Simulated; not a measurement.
# CH4BNO2: ladder of methods at one geometry from a Python script

How do the methods compare on CH4BNO2, in result and in cost? Wanted for CH4BNO2: a ladder of methods at one geometry. SMILES: NB1OCO1.

All numbers are computed with an electronic-structure code through its Python package. The levels of theory stand in the script.

## Step 1: Starting point

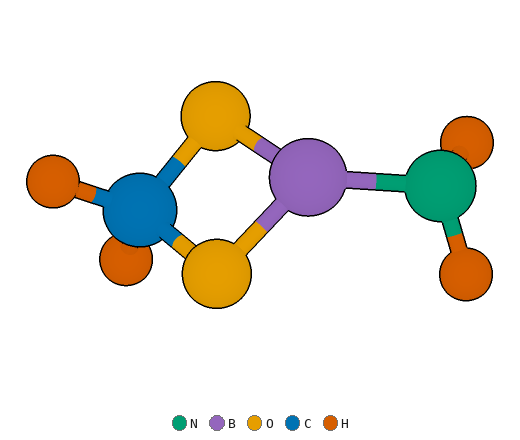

The starting structure, viewed from a chosen angle; nitrogen teal, boron purple, oxygen amber, carbon blue, hydrogen orange.

No structure file is read: the coordinates are typed or built in the script.

## Step 2: The code

Contents of methods_ch4bno2.py:

```python
"""One geometry of CH4BNO2, method by method."""

from pathlib import Path
import warnings

import dft
import numpy as np


def main() -> None:
    warnings.simplefilter("ignore", dft.DeckWarning)

    ch4bno2 = (
        dft.Crystal.molecule()
        .atom("N", [0.1773, 1.3341, -1.3896])
        .atom("B", [0.4601, 0.4737, -0.2251])
        .atom("O", [0.6198, -1.0005, -0.1489])
        .atom("C", [0.0757, -0.9917, 1.0659])
        .atom("O", [-0.143, 0.3502, 1.1164])
        .atom("H", [-0.7528, 1.8991, -1.1589])
        .atom("H", [-0.0643, 0.7579, -2.2063])
        .atom("H", [-0.9435, -1.5045, 1.0008])
        .atom("H", [0.6592, -1.3646, 1.9286])
    )

    job = ch4bno2.calculation().basis(gaussian="cc-pVDZ")

    print("functional    E (Ha)        dipole (D)   HOMO (eV)  LUMO (eV)")
    for name in ["hse06", "r2scan", "pbe0", "lc_wpbe", "cam_b3lyp"]:
        r = job.functional(name).forces().orbitals().run(threads=1, runs_dir="runs").report
        lines = Path(r["orbitals_path"]).read_text().splitlines()
        field_of = lambda key: [line.split("=")[1].strip() for line in lines if line.startswith(key)]
        orbitals = [(27.211386 * float(e), s, float(n)) for e, s, n in zip(field_of("Ene="), field_of("Spin="), field_of("Occup="))]
        homo = max(e for e, _, n in orbitals if n > 0.5)
        lumo = min(e for e, _, n in orbitals if n < 0.5)
        dipole = 4.803205 * np.linalg.norm(r["charge_distribution"]["dipole_moment_e_ang"])
        print(f"{name:10s} {r['free_energy_ev'] / 27.211386246:14.6f} {dipole:9.3f} {homo:11.3f} {lumo:10.3f}")


if __name__ == "__main__":
    main()
```

## Step 3: The calls as engine input

The engine receives this input (first run):

```yaml
crystal:
  periodic: [false, false, false]
  atoms:
    - { symbol: "N", position_ang: [0.1773, 1.3341, -1.3896] }
    - { symbol: B, position_ang: [0.4601, 0.4737, -0.2251] }
    - { symbol: O, position_ang: [0.6198, -1.0005, -0.1489] }
    - { symbol: C, position_ang: [0.0757, -0.9917, 1.0659] }
    - { symbol: O, position_ang: [-0.143, 0.3502, 1.1164] }
    - { symbol: H, position_ang: [-0.7528, 1.8991, -1.1589] }
    - { symbol: H, position_ang: [-0.0643, 0.7579, -2.2063] }
    - { symbol: H, position_ang: [-0.9435, -1.5045, 1.0008] }
    - { symbol: H, position_ang: [0.6592, -1.3646, 1.9286] }
basis:
  gaussian:
    orbitals: cc-pVDZ
hamiltonian:
  xc: hse06
output:
  orbitals: {}
  forces: true
```

## Step 4: Launch

Launch:

```
$ python methods_ch4bno2.py
```

The program printed:

```text
functional    E (Ha)        dipole (D)   HOMO (eV)  LUMO (eV)
hse06         -270.311882     1.463      -7.152     -0.543
r2scan        -270.483075     1.478      -6.383     -0.768
pbe0          -270.324555     1.462      -7.556     -0.158
lc_wpbe       -270.455635     1.441     -10.305      2.272
cam_b3lyp     -270.511386     1.444      -8.937      0.951
```

It took 14 s on 1 thread of Intel Xeon Platinum 8488C (Sapphire Rapids), shared host; peak memory 0.25 GiB.

## Step 5: What changed from run to run

The engine's inputs for some of the other runs:

Run 2, against run 1:

```diff
@@ -17 +17 @@
-  xc: hse06
+  xc: r2scan
```

Run 4, against run 1:

```diff
@@ -17 +17 @@
-  xc: hse06
+  xc: lc_wpbe
```

Run 5, against run 1:

```diff
@@ -17 +17 @@
-  xc: hse06
+  xc: cam_b3lyp
```

Lines on the test bed's own set-up are left out of the output.

## Step 6: Run by run

From the records of these 5 runs:

| run | functional | energy (eV) | SCF cycles | CPU time (s) |
| --- | --- | --- | --- | --- |
| 1 | hse06 | -7355.5610 | 18 | 2.9 |
| 2 | r2scan | -7360.2194 | 19 | 3 |
| 3 | pbe0 | -7355.9059 | 18 | 2.4 |
| 4 | lc_wpbe | -7359.4727 | 16 | 2.2 |
| 5 | cam_b3lyp | -7360.9898 | 18 | 2.9 |

Totals under unlike functionals or potentials can't be compared directly.

The fields below are those of run 1.

## Step 7: The molecule's orbitals and density

The fields below are evaluated on a grid from the run's orbitals.

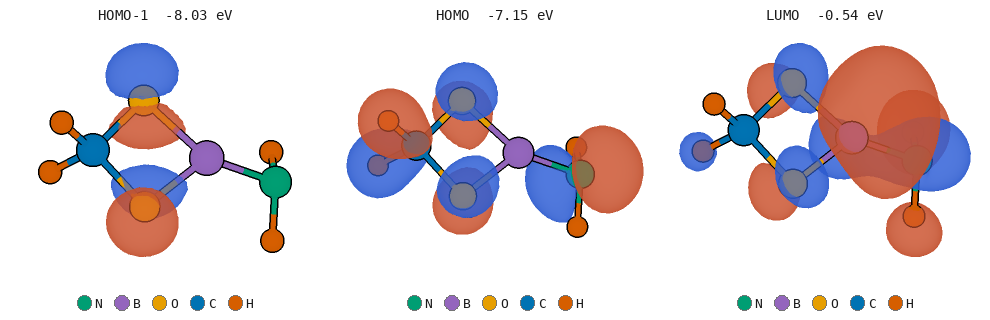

HSE06/cc-pVDZ orbitals near the gap, drawn at the value that encloses 70 % of each; the two colours are the two signs.

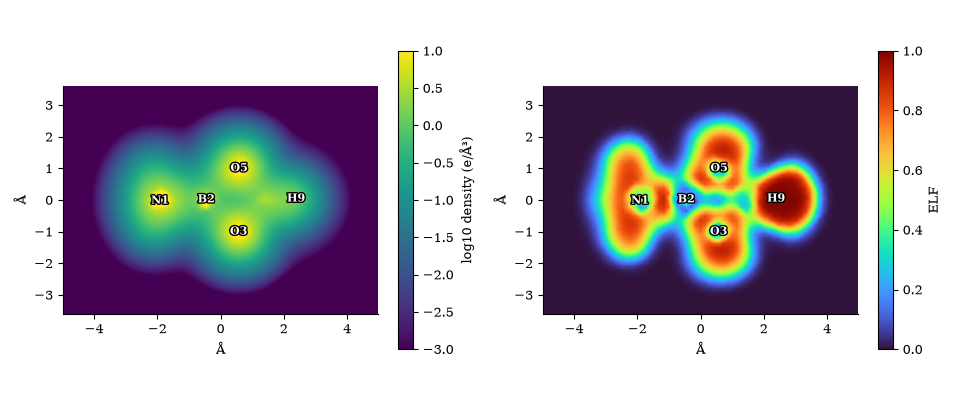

Density (left) and ELF (right) in a plane through or near 5 of the atoms.

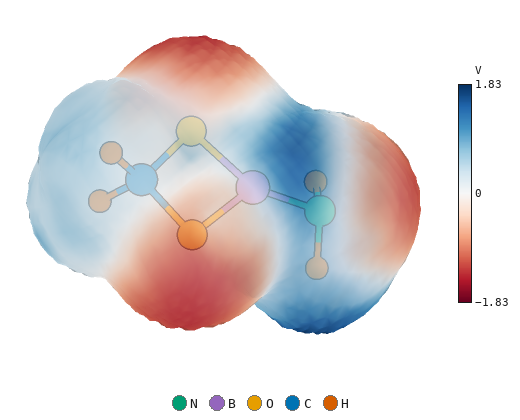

The potential that a unit positive charge feels on the 0.002 e/bohr³ surface, from -1.39 V near O5 to 1.83 V near H6.

## Step 8: Outcome

| quantity | value |
| --- | --- |
| runs compared | 5 |
| HOMO-LUMO gap of the mean field (HSE06/cc-pVDZ) | 6.61 eV |

**Reading.** All 5 runs converged (16 to 19 cycles). The geometry is a force-field or estimated start, not a minimum of this method, and the basis set is short of its limit. A lower total doesn't mark the better method: functionals have no common bound, and MP2 and coupled cluster aren't variational. Levels such as HOMO and LUMO are orbital energies: with these approximate functionals they aren't the ionisation energy and electron affinity, and their gap isn't the fundamental gap. hse06 follows the composition of plane-wave codes, whose totals differ by tens of mHa, up to about 0.1 Ha, from the form usual in Gaussian-basis programs (wpbeh).
